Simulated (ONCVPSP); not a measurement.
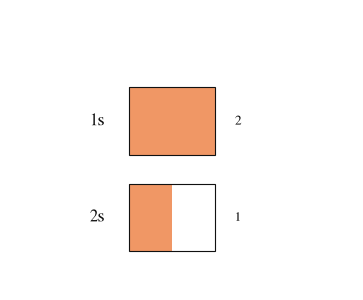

**Figure 1.** The valence shells of the reference configuration: a box for each of the 2l + 1 orbitals, shaded by the share of the shell that is filled, with the electron count at the right. The shells are those of the unaltered input.

# Pseudopotential generation for Li

System: lithium (Li, Z = 3), core none, reference valence 1s2 2s1, valence charge 3. (This line and the method describe the unaltered input from which the odd one was made.)
Method: ONCV potential, PBE, non-relativistic, made with ONCVPSP 4.0.1.

### The input
```
# ATOM AND REFERENCE CONFIGURATION
# atsym  z   nc   nv     iexc    psfile
  Li 3.00    0    2        4      upf
#
#   n    l    f
    1    0    2.00
    2    0    1.00
#
# PSEUDOPOTENTIAL AND OPTIMIZATION
# lmax
    1
#
#   l,   rc,      ep,       ncon, nbas, qcut
    0    1.00    0.00    4    3   10.20
    1    0.85    0.19    4    7   11.10
#
# LOCAL POTENTIAL
# lloc, lpopt,  rc(5),   dvloc0
    4    5    0.70    2.00
#
# VANDERBILT-KLEINMAN-BYLANDER PROJECTORs
# l, nproj, debl
    0    2    2.60
    1    2    2.90
#
# MODEL CORE CHARGE
# icmod, fcfact, rcfact
    0    0.00    0.00
#
# LOG DERIVATIVE ANALYSIS
# epsh1, epsh2, depsh
   -3.00    5.00    0.02
#
# OUTPUT GRID
# rlmax, drl
    6.00    0.01
#
# TEST CONFIGURATIONS
# ncnf
    4
# nvcnf
#   n    l    f
    2
    1    0    2.00
    2    0    0.00
#
    2
    1    0    2.00
    2    0    0.50
#
    3
    1    0    2.00
    2    0    0.00
    2    1    1.00
#
    2
    1    0    1.00
    2    0    1.00
#
```

The log's header says scalar-relativistic, as this program prints it for non-relativistic runs too.

Command:
```bash
oncvpspnr.x < Li.dat > Li.out
```

### Log (extracts)
```
ONCVPSP  (Optimized Norm-Conservinng Vanderbilt PSeudopotential)
scalar-relativistic version 4.0.1

ONCVPSP  (Optimized Norm-Conservinng Vanderbilt PSeudopotential)
scalar-relativistic version 4.0.1 03/01/2019

While it is not required under the terms of the GNU GPL, it is
suggested that you cite D. R. Hamann, Phys. Rev. B 88, 085117 (2013)
in any publication utilizing these pseudopotentials.

test_data: must have ncon+3 <= nbas <= ncon+5, l=   0
 for nproj=2
ERROR: test_data found   1 ERROR; stopping
```

### What the run reported

| quantity | value |
| --- | --- |
| outcome | refused by the program |
| hardware | 1 CPU thread, shared host |

### Diagnosis

The input is odd on purpose: nbas of l = 0 set to 3. The generator stopped with the message “test_data: must have ncon+3 <= nbas <= ncon+5, l= 0”. In words: the input breaks a rule of the program on the basis size: nbas must lie between ncon + 3 and ncon + 5.

Time and hardware: the ONCVPSP run behind this lasted 0.01 s of wall time on one thread (processor not recorded).
